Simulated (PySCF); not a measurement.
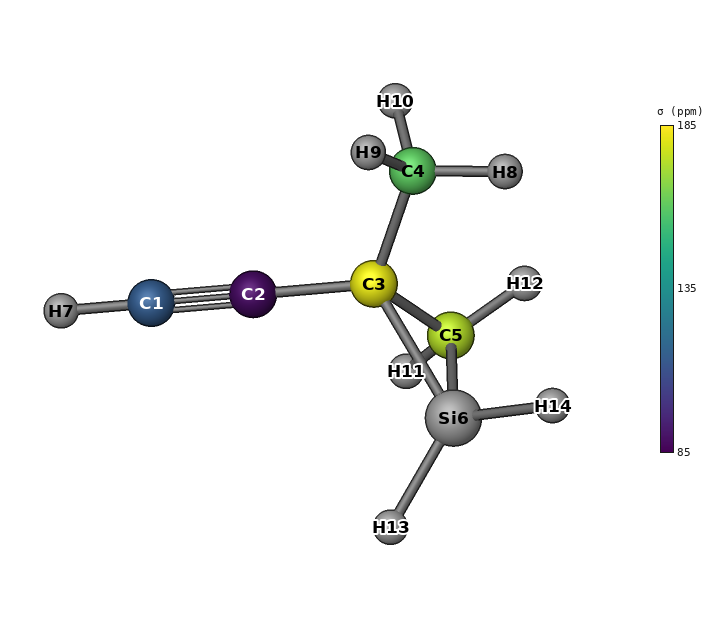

Atoms are coloured by their isotropic NMR shieldings (C only, the others grey). The geometry was computed by an optimisation with PBE0-D3(BJ)/def2-SVP. No frequency run is at hand to confirm it as a minimum. Level of theory: GIAO PBE0/pcSseg-1 NMR shielding, non-relativistic, IEF-PCM acetone (PySCF 2.14.0).

Question: Which C atom is the most shielded (lowest chemical shift)?

Answer: C3 (180.9 ppm).

Question: Which C atom is the least shielded (highest chemical shift)?

Answer: C2 (88.6 ppm).

Question: How wide is the range of C shifts?

Answer: 92.3 ppm.

Give the isotropic NMR shieldings of the C atoms atom by atom.

```json
{"atom": "C1", "σ (ppm)": "114.1"}
{"atom": "C2", "σ (ppm)": "88.6"}
{"atom": "C3", "σ (ppm)": "180.9"}
{"atom": "C4", "σ (ppm)": "160.2"}
{"atom": "C5", "σ (ppm)": "173.9"}
```

The PBE0/pcSseg-1 NMR shielding run behind this (14 atoms in its input) needed 29 s of wall time on one thread of Arm Neoverse N1, with a peak memory of 0.85 GiB. The host was shared with other jobs, which can slow a run.
